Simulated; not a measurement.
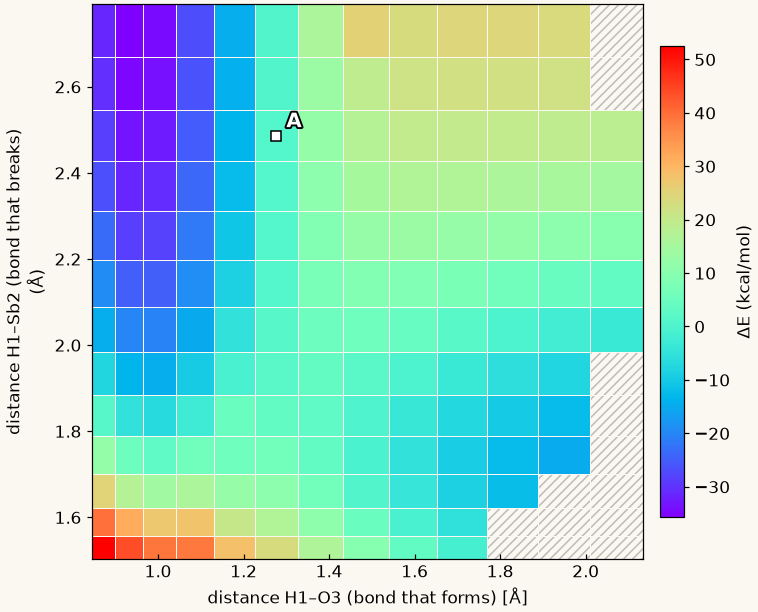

The reacting system H4O2Sb (fragments H₃Sb + HO₂ where the first distance is long, H₂O₂ + H₂Sb where the second is long), spin multiplicity 2. Coordinates scanned: (1) distance H1–O3 (bond that forms); (2) distance H1–Sb2 (bond that breaks). Relaxed at each point: all other coordinates. The scan uses a 13 × 13 grid. At 13 points there is no value. Points are written as (first, second). Energies: kcal/mol, counted from a guessed transition structure relaxed with its forming and breaking bonds held. Energies and slopes of some neighbouring points disagree (a jump in structure or state, or too coarse a mesh). In part of the range the unrestricted reference is strongly spin-contaminated. Computed with an electronic-structure code, UHF/def2-SVP.

The picture shows one coloured cell a grid point, hatched blanks where no value was computed, the point A.

Is A at rest? If not, where is it pushed?

Answer. A, at (1.275 Å, 2.485 Å), is not a stationary point. The computed force is 137 kcal/mol for each Å towards smaller values of the first coordinate and nearly zero along the second coordinate.

Timing: the run behind this (7 atoms in its input) needed 51 min on one thread of Arm Neoverse V1. Launch command: `dft run input.yaml --threads 1 --pin off --max-ram 2560MiB --backend cpu --events-out ev --progress --plain --runs-dir out`. The host was shared, so the time is rough. The program was a development build.
